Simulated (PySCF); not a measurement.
# wB97X-V/STO-3G run of CH2S (SMILES C=S)

What is the vertical ionisation energy of CH2S at wB97X-V/STO-3G? Input form: a Python script.

The results are computed with PySCF 2.14.0.

15 further runs of the same task are left out: 7 that didn't finish, 8 set aside as unsound or not needed.

## (1) The system as given

The species is CH2S (4 atoms), meant as a singlet with charge 0. SMILES: `C=S`. Geometry: relaxed at PBE0-D4/def2-TZVP.

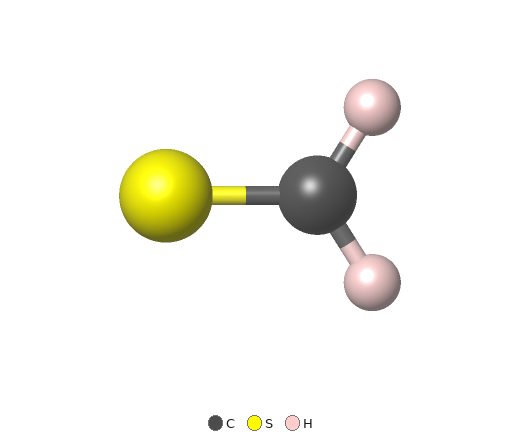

The structure, seen from a chosen angle (carbon dark grey, sulfur yellow, hydrogen pink).

## (2) A single-point energy at wB97X-V/STO-3G

File calc.py:

```python
from pyscf import gto, dft

molecule = gto.M(
    atom='''
C     -0.181603    -0.063381    -0.075948
S      2.472499     0.862736     1.033888
H     -1.836927    -0.335030     1.120759
H     -0.453950    -0.464325    -2.078699
''',
    basis='sto-3g',
    max_memory=1860,
    spin=0,
    verbose=3,
    unit='bohr',
    charge=0,
)

myscf = dft.RKS(molecule)
myscf.xc = 'wb97x-v'
myscf.grids.level = 5
myscf.conv_tol = 1e-10
myscf.nlcgrids.level = 1
myscf.kernel()
if not myscf.converged:
    myscf = myscf.newton().run(myscf.mo_coeff, myscf.mo_occ)

energy = myscf.e_tot
print('E(%s) = %.9f' % ('WB97X-V', energy))
```

On the command line:

```console
$ OMP_NUM_THREADS=1 python calc.py
```

Log:

```text
converged SCF energy = -432.496093619811
E(WB97X-V) = -432.496093620
```

Wall time 9 s (1 thread of Arm Neoverse V2, shared host); peak memory 0.18 GiB.

## (3) The doublet cation, same level

File input.xyz:

```xyz
4

C     -0.096100    -0.033540    -0.040190
S      1.308390     0.456540     0.547110
H     -0.972060    -0.177290     0.593080
H     -0.240220    -0.245710    -1.100000
```

File input.py:

```python
from pyscf import gto, dft

molecule = gto.M(
    atom='input.xyz',
    verbose=4,
    max_memory=1860,
    basis='sto-3g',
    spin=1,
    charge=1,
)

myscf = dft.UKS(molecule)
myscf.xc = 'wb97x-v'
myscf.grids.level = 5
myscf.nlcgrids.level = 1
myscf.conv_tol = 1e-10
myscf.kernel()
if not myscf.converged:
    myscf = myscf.newton().run(myscf.mo_coeff, myscf.mo_occ)

e_final = myscf.e_tot
print('E = %.10f Eh' % e_final)
```

On the command line:

```console
$ OMP_NUM_THREADS=1 python input.py
```

Log:

```text
PySCF version 2.14.0

[INPUT] num. atoms = 4
[INPUT] num. electrons = 23
[INPUT] charge = 1
[INPUT] spin (= nelec alpha-beta = 2S) = 1
[INPUT] symmetry False subgroup None
[INPUT] Mole.unit = angstrom
[INPUT] Symbol           X                Y                Z      unit          X                Y                Z       unit  Magmom
[INPUT]  1 C     -0.096100000000  -0.033540000000  -0.040190000000 AA   -0.181602680571  -0.063381414218  -0.075948092946 Bohr   0.0
[INPUT]  2 S      1.308390000000   0.456540000000   0.547110000000 AA    2.472498764120   0.862735564909   1.033888060011 Bohr   0.0
[INPUT]  3 H     -0.972060000000  -0.177290000000   0.593080000000 AA   -1.836927176645  -0.335029544624   1.120758769957 Bohr   0.0
[INPUT]  4 H     -0.240220000000  -0.245710000000  -1.100000000000 AA   -0.453950009643  -0.464324606067  -2.078698737022 Bohr   0.0

[... 52 lines left out ...]
WARN: HOMO -0.21394377458959 >= LUMO -0.213943774589589
[... 46 lines left out ...]
converged SCF energy = -432.243065841042  <S^2> = 0.77406908  2S+1 = 2.023926
E = -432.2430658410 Eh
```

Wall time 13 s (1 thread of Arm Neoverse V2, shared host); peak memory 0.19 GiB.

## (4) Outcome

At wB97X-V/STO-3G:

| quantity | value |
| --- | --- |
| singlet CH2S: total energy | -432.49609 Eh |
| singlet CH2S: dipole moment | 0.74 D |
| singlet CH2S: HOMO energy | -5.72 eV |
| singlet CH2S: LUMO energy | 3.74 eV |
| singlet CH2S: HOMO–LUMO gap | 9.47 eV |
| doublet cation: total energy | -432.24307 Eh |
| doublet cation: HOMO energy (highest over α and β) | -17.66 eV |
| doublet cation: LUMO energy (lowest over α and β) | -7.98 eV |
| doublet cation: ⟨S²⟩ | 0.774 |
| vertical ionisation energy (to the doublet cation) | 6.885 eV |

In words: The vertical ionisation energy comes to 6.89 eV (159 kcal/mol). The negative HOMO energy of the first species, 5.72 eV, lies 1.16 eV below that difference. In a minimal basis such a difference can be off by several eV, whatever the method. Mulliken charges (singlet CH2S) run from -0.26 on C1 to +0.11 on S2; they depend strongly on the basis. Mulliken charges (doublet cation) run from -0.16 on C1 to +0.72 on S2.
